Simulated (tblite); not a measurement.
**C$_{7}$H$_{9}$BCl$_{2}$: geometry relaxation**

The run: geometry relaxation of C$_{7}$H$_{9}$BCl$_{2}$. Method and program: GFN2-xTB geometry optimisation, gas phase (tblite 0.8.0).

It belongs to a series of runs on one base structure; here: constitutional isomer.

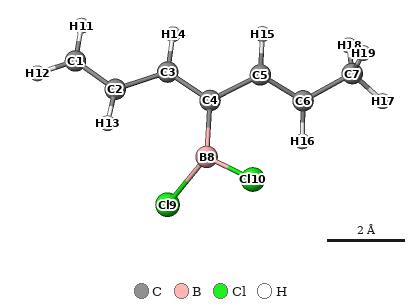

The starting structure (ball-and-stick view, seen at a tilt; atoms are numbered from 1 in the order of the input).

## The input
```
{"job": {"kind": "relax", "xc": "GFN2-xTB", "basis": "xTB"}, "charge": 0, "multiplicity": 1}
C      3.687400    -1.092200     0.444000
C      2.732200    -0.234600     0.035800
C      1.321800    -0.478800     0.371800
C      0.283900     0.274800    -0.099200
C     -1.069000    -0.022700     0.459300
C     -2.202200     0.193500    -0.235800
C     -3.527900    -0.137300     0.354500
B      0.492800     1.447900    -1.137500
Cl     1.415200     1.138100    -2.712400
Cl    -0.508300     2.995200    -0.998700
H      3.426000    -1.985800     1.000200
H      4.713900    -0.897300     0.214000
H      3.040500     0.645500    -0.486500
H      1.099900    -1.288400     1.052500
H     -1.142900    -0.474800     1.432900
H     -2.172000     0.596100    -1.226200
H     -4.331900     0.104300    -0.364500
H     -3.577200    -1.229100     0.598700
H     -3.691900     0.454800     1.289500
```

The first line tells a small driver script what to run in tblite; the rest is the geometry in Å.

Hardware: 1 CPU thread, shared host.

Run as:
```bash
OMP_NUM_THREADS=1 python <driver script> task.json out
```

## Log
```
step      E/eV     max force
  0    -813.10001    1.870
  1    -813.28508    1.538
  2    -813.43938    0.826
  3    -813.50776    0.753
  4    -813.52668    0.475
  5    -813.53593    0.228
  6    -813.53987    0.150
  7    -813.54231    0.138
  8    -813.54368    0.104
  9    -813.54481    0.087
 10    -813.54579    0.083
 11    -813.54676    0.086
 12    -813.54770    0.086
 13    -813.54860    0.086
 14    -813.54948    0.071
 15    -813.55049    0.078
 16    -813.55170    0.087
 17    -813.55294    0.086
 18    -813.55389    0.078
 19    -813.55453    0.065
 20    -813.55508    0.058
 21    -813.55572    0.056
 22    -813.55650    0.061
 23    -813.55735    0.060
 24    -813.55818    0.059
 25    -813.55903    0.069
 26    -813.56004    0.081
 27    -813.56112    0.065
 28    -813.56190    0.064
 29    -813.56240    0.046
 30    -813.56280    0.048
 31    -813.56322    0.052
 32    -813.56379    0.054
 33    -813.56443    0.069
 34    -813.56510    0.069
 35    -813.56594    0.070
 36    -813.56706    0.075
 37    -813.56833    0.076
 38    -813.56941    0.070
 39    -813.57042    0.075
 40    -813.57167    0.078
 41    -813.57285    0.111
 42    -813.57375    0.084
 43    -813.57488    0.067
 44    -813.57633    0.089
 45    -813.57736    0.101
 46    -813.57965    0.142
 47    -813.58201    0.135
 48    -813.58427    0.111
 49    -813.58576    0.095
 50    -813.58683    0.100
 51    -813.58643    0.189
 52    -813.58866    0.068
 53    -813.58954    0.064
 54    -813.59106    0.085
 55    -813.59200    0.076
 56    -813.59294    0.069
 57    -813.59370    0.067
 58    -813.59449    0.069
 59    -813.59529    0.076
 60    -813.59633    0.084
 61    -813.59793    0.101
 62    -813.60021    0.113
 63    -813.60252    0.126
 64    -813.60351    0.142
 65    -813.60576    0.110
 66    -813.60693    0.100
 67    -813.60932    0.074
 68    -813.61047    0.074
 69    -813.61186    0.081
 70    -813.61276    0.069
 71    -813.61367    0.057
 72    -813.61431    0.052
 73    -813.61491    0.049
 74    -813.61540    0.054
 75    -813.61582    0.050
 76    -813.61625    0.051
 77    -813.61682    0.062
 78    -813.61779    0.080
 79    -813.61890    0.073
 80    -813.61955    0.050
 81    -813.61991    0.042
 82    -813.62011    0.032
 83    -813.62032    0.028
 84    -813.62054    0.027
 85    -813.62070    0.033
 86    -813.62081    0.033
 87    -813.62091    0.033
 88    -813.62102    0.032
 89    -813.62118    0.032
 90    -813.62137    0.039
 91    -813.62155    0.032
 92    -813.62174    0.035
 93    -813.62195    0.037
 94    -813.62217    0.036
 95    -813.62238    0.035
 96    -813.62260    0.030
 97    -813.62284    0.031
 98    -813.62308    0.041
 99    -813.62332    0.049
100    -813.62356    0.037
101    -813.62377    0.034
102    -813.62391    0.022
103    -813.62404    0.026
104    -813.62417    0.027
105    -813.62429    0.024
106    -813.62441    0.024
107    -813.62452    0.024
108    -813.62460    0.025
109    -813.62468    0.025
110    -813.62478    0.029
111    -813.62489    0.022
112    -813.62501    0.027
113    -813.62514    0.027
114    -813.62530    0.034
115    -813.62550    0.037
116    -813.62575    0.043
117    -813.62600    0.046
118    -813.62621    0.034
119    -813.62632    0.020
120    -813.62637    0.017
121    -813.62640    0.019
122    -813.62643    0.018
123    -813.62646    0.015
124    -813.62650    0.013
125    -813.62655    0.015
126    -813.62660    0.016
127    -813.62664    0.014
128    -813.62669    0.014
129    -813.62674    0.016
130    -813.62680    0.020
131    -813.62685    0.017
132    -813.62690    0.017
133    -813.62695    0.016
134    -813.62700    0.018
135    -813.62706    0.021
136    -813.62710    0.016
137    -813.62712    0.007
```

## Trajectory as extended XYZ (Å, eV, eV/Å), 6 of the 138 frames kept, from step=0 to step=137
```
19
Properties=species:S:1:pos:R:3:forces:R:3 step=0 energy=-813.10001
C     3.6874   -1.0922    0.4440   -0.8400   0.3720  -0.1280
C     2.7322   -0.2346    0.0358   -0.3430  -1.2950   1.0090
C     1.3218   -0.4788    0.3718    0.5910   0.8890  -0.7120
C     0.2839    0.2748   -0.0992   -0.1200   0.0980   0.4400
C    -1.0690   -0.0227    0.4593    0.1280   0.5790  -1.4430
C    -2.2022    0.1935   -0.2358    0.7690  -0.3090   0.9880
C    -3.5279   -0.1373    0.3545   -0.6710  -0.1670   0.2000
B     0.4928    1.4479   -1.1375   -0.7330   0.2330  -0.9170
Cl    1.4152    1.1381   -2.7124   -0.8410   0.5120   1.5700
Cl   -0.5083    2.9952   -0.9987    1.1530  -1.4580  -0.2030
H     3.4260   -1.9858    1.0002    0.2170   0.1830  -0.1450
H     4.7139   -0.8973    0.2140    0.2240  -0.1520   0.0480
H     3.0405    0.6455   -0.4865   -0.2890   0.2790  -0.2450
H     1.0999   -1.2884    1.0525    0.1880  -0.0300   0.0010
H    -1.1429   -0.4748    1.4329    0.2140  -0.0420   0.1000
H    -2.1720    0.5961   -1.2262    0.0290   0.1440  -0.2500
H    -4.3319    0.1043   -0.3645    0.3240  -0.1860   0.4910
H    -3.5772   -1.2291    0.5987   -0.0650   0.9300  -0.0950
H    -3.6919    0.4548    1.2895    0.0630  -0.5810  -0.7080
19
Properties=species:S:1:pos:R:3:forces:R:3 step=27 energy=-813.56112
C     3.6729   -1.0820    0.4694    0.0070  -0.0050   0.0060
C     2.7230   -0.2476    0.0478   -0.0140  -0.0080  -0.0330
C     1.3387   -0.4142    0.3893   -0.0450  -0.0170  -0.0190
C     0.2780    0.2550   -0.1349   -0.0170   0.0420  -0.0180
C    -1.0489   -0.0673    0.3811    0.0320  -0.0180   0.0060
C    -2.2053    0.2099   -0.2226    0.0510   0.0370  -0.0070
C    -3.5397   -0.1366    0.3519    0.0380  -0.0030  -0.0110
B     0.4169    1.3924   -1.2044    0.0220   0.0260   0.0220
Cl    1.3823    1.2402   -2.6251   -0.0320  -0.0220   0.0170
Cl   -0.3985    2.8959   -0.9641    0.0020  -0.0110  -0.0140
H     3.4452   -1.9315    1.0899   -0.0140  -0.0210   0.0600
H     4.7031   -0.9543    0.1918    0.0470   0.0080  -0.0070
H     2.9887    0.5784   -0.5931   -0.0130   0.0500  -0.0250
H     1.1443   -1.1632    1.1478   -0.0180  -0.0440   0.0100
H    -1.0711   -0.6089    1.3188    0.0210  -0.0200   0.0080
H    -2.2054    0.7166   -1.1767   -0.0110   0.0260  -0.0100
H    -4.3344    0.0886   -0.3520   -0.0300  -0.0060   0.0030
H    -3.5871   -1.1920    0.6114   -0.0020  -0.0470   0.0050
H    -3.7127    0.4296    1.2662   -0.0250   0.0340   0.0070
19
Properties=species:S:1:pos:R:3:forces:R:3 step=55 energy=-813.59200
C     3.6847   -1.0106    0.5771   -0.0340   0.0050  -0.0180
C     2.7167   -0.3223   -0.0298   -0.0030   0.0310   0.0260
C     1.3293   -0.4813    0.3015   -0.0320   0.0030   0.0040
C     0.2770    0.2262   -0.1898   -0.0190   0.0010  -0.0120
C    -1.0480   -0.1361    0.2963   -0.0060  -0.0030   0.0050
C    -2.2173    0.3478   -0.1288    0.0130  -0.0530  -0.0490
C    -3.5339   -0.1406    0.3763   -0.0130   0.0170   0.0070
B     0.4291    1.3972   -1.2228    0.0110   0.0020   0.0210
Cl    1.2477    1.1956   -2.7253   -0.0040  -0.0020   0.0000
Cl   -0.2396    2.9531   -0.8892    0.0310  -0.0110  -0.0020
H     3.4670   -1.7202    1.3574   -0.0100  -0.0270   0.0210
H     4.7206   -0.8866    0.3184    0.0280   0.0090  -0.0160
H     2.9685    0.3860   -0.8042   -0.0010   0.0470  -0.0150
H     1.1247   -1.2381    1.0505    0.0040  -0.0290   0.0000
H    -1.0586   -0.9146    1.0516   -0.0070   0.0020  -0.0360
H    -2.2535    1.1282   -0.8779   -0.0100  -0.0530   0.0540
H    -4.2854   -0.1080   -0.4113    0.0460  -0.0100   0.0220
H    -3.4542   -1.1605    0.7500    0.0010   0.0640   0.0180
H    -3.8846    0.4940    1.1925    0.0050   0.0070  -0.0300
19
Properties=species:S:1:pos:R:3:forces:R:3 step=82 energy=-813.62011
C     3.6958   -0.9747    0.5640    0.0140  -0.0040  -0.0030
C     2.7067   -0.2676    0.0179    0.0070  -0.0020  -0.0090
C     1.3211   -0.5421    0.2744    0.0000   0.0070   0.0000
C     0.2662    0.1583   -0.2144   -0.0120  -0.0130  -0.0040
C    -1.0621   -0.2208    0.2408   -0.0100  -0.0030   0.0120
C    -2.2191    0.3170   -0.1494    0.0030   0.0070   0.0120
C    -3.5422   -0.0922    0.3991    0.0190   0.0050  -0.0140
B     0.4398    1.3626   -1.2090   -0.0100   0.0090   0.0190
Cl    1.1410    1.1418   -2.7661    0.0040  -0.0030  -0.0100
Cl   -0.0767    2.9500   -0.7815   -0.0030  -0.0090   0.0050
H     3.4981   -1.8043    1.2228    0.0010   0.0060   0.0100
H     4.7296   -0.7477    0.3733    0.0170  -0.0130  -0.0120
H     2.9360    0.5602   -0.6391   -0.0150   0.0040   0.0020
H     1.1304   -1.3625    0.9572   -0.0030   0.0090  -0.0070
H    -1.0834   -1.0238    0.9680   -0.0080   0.0050   0.0100
H    -2.2360    1.1111   -0.8833   -0.0130   0.0000   0.0120
H    -4.2442   -0.3098   -0.4049    0.0240  -0.0140  -0.0150
H    -3.4431   -0.9687    1.0354   -0.0280   0.0160   0.0010
H    -3.9678    0.7223    0.9872    0.0120  -0.0070  -0.0090
19
Properties=species:S:1:pos:R:3:forces:R:3 step=110 energy=-813.62478
C     3.7170   -0.9834    0.5175    0.0020   0.0040   0.0000
C     2.7113   -0.2694    0.0120   -0.0140  -0.0090   0.0010
C     1.3321   -0.5420    0.3072   -0.0080   0.0030   0.0080
C     0.2681    0.1561   -0.1640   -0.0080  -0.0060  -0.0100
C    -1.0600   -0.2200    0.2967    0.0040   0.0110   0.0000
C    -2.2067    0.3076   -0.1349   -0.0010  -0.0090  -0.0030
C    -3.5541   -0.0820    0.3614    0.0000  -0.0010   0.0090
B     0.4230    1.3603   -1.1633    0.0110   0.0010   0.0030
Cl    1.1027    1.1421   -2.7319   -0.0070   0.0030   0.0060
Cl   -0.0973    2.9442   -0.7292    0.0090   0.0030   0.0040
H     3.5406   -1.8165    1.1778   -0.0070   0.0000   0.0110
H     4.7446   -0.7600    0.2917    0.0080  -0.0030  -0.0140
H     2.9175    0.5627   -0.6471    0.0070   0.0010   0.0040
H     1.1548   -1.3607    0.9952    0.0020  -0.0010  -0.0030
H    -1.0911   -1.0040    1.0435    0.0040   0.0010   0.0020
H    -2.1981    1.0823   -0.8886   -0.0090   0.0140  -0.0240
H    -4.1920   -0.3797   -0.4708    0.0080  -0.0010   0.0080
H    -3.4943   -0.9010    1.0737    0.0100   0.0020   0.0020
H    -4.0282    0.7725    0.8457   -0.0110  -0.0130  -0.0050
19
Properties=species:S:1:pos:R:3:forces:R:3 step=137 energy=-813.62712
C     3.7142   -1.0030    0.4966   -0.0010   0.0000   0.0030
C     2.7088   -0.2776    0.0071    0.0000  -0.0010  -0.0040
C     1.3307   -0.5287    0.3263    0.0020  -0.0020  -0.0050
C     0.2704    0.1758   -0.1422    0.0010  -0.0030   0.0010
C    -1.0587   -0.1917    0.3206    0.0030   0.0010   0.0010
C    -2.2058    0.3034   -0.1471   -0.0020   0.0000  -0.0010
C    -3.5523   -0.0977    0.3431   -0.0030   0.0010   0.0020
B     0.4265    1.3851   -1.1359    0.0020  -0.0030   0.0050
Cl    1.0453    1.1698   -2.7288   -0.0010   0.0030   0.0030
Cl   -0.0370    2.9742   -0.6592   -0.0010  -0.0020  -0.0030
H     3.5398   -1.8251    1.1712   -0.0040  -0.0020   0.0010
H     4.7396   -0.8005    0.2415   -0.0020   0.0000   0.0020
H     2.9158    0.5453   -0.6635   -0.0060   0.0020  -0.0020
H     1.1514   -1.3446    1.0170    0.0030   0.0040   0.0000
H    -1.0909   -0.9481    1.0953   -0.0020   0.0000  -0.0010
H    -2.1988    1.0467   -0.9332    0.0040   0.0030  -0.0030
H    -4.1523   -0.4864   -0.4798    0.0040  -0.0010   0.0020
H    -3.4802   -0.8569    1.1179    0.0020   0.0020  -0.0010
H    -4.0763    0.7695    0.7454    0.0010  -0.0020   0.0000
```

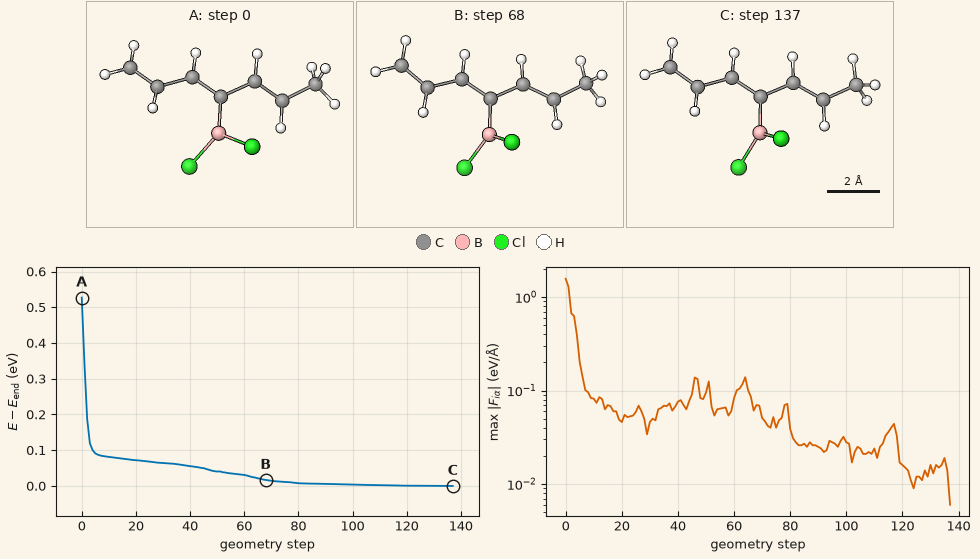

Frames of the relaxation (ball-and-stick view, seen at a tilt) above the curves, on which the letters mark them (steps are counted from 0).

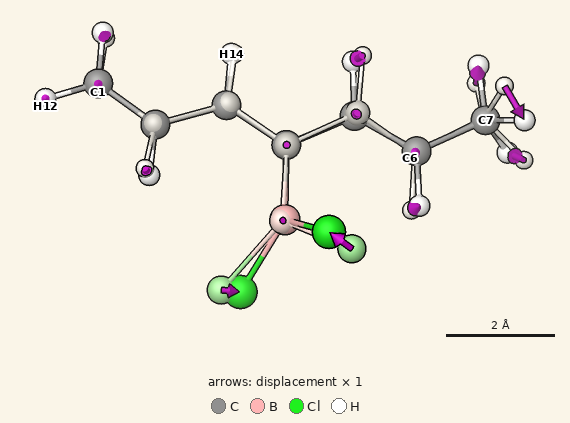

Start (faint) and end (solid) with the displacements as pink arrows, at true length (ball-and-stick view, seen at a tilt). The two geometries are laid on each other by the best rigid fit. The atom that moves furthest after the best rigid fit is H19 (0.74 Å). Largest moves by element: H 0.74 Å, Cl 0.57 Å, C 0.22 Å, B 0.10 Å. Among the contacts that change: B8–Cl10 1.848 → 1.723 Å, C4–C5 1.494 → 1.455 Å, C2–C3 1.470 → 1.437 Å, C7–H18 1.120 → 1.087 Å. Among the angles that change: C3–C2–H13 121.7° → 117.0°, C5–C6–C7 120.6° → 124.2°, C4–C5–H15 119.0° → 115.5°. Over 137 geometry steps the energy falls by 0.527 eV. Largest force component: 1.6 eV/Å at the start, 0.006 eV/Å at the end. (Atoms are counted from 1 in the order of the input.)

## Summary

```json
{"quantity": "outcome", "value": "converged"}
{"quantity": "total energy", "value": "−813.6271 eV"}
{"quantity": "wall time", "value": "2.4 s"}
{"quantity": "peak memory", "value": "0.18 GiB"}
```

Hardware: one thread of Arm Neoverse N1. The machine was shared with other jobs.
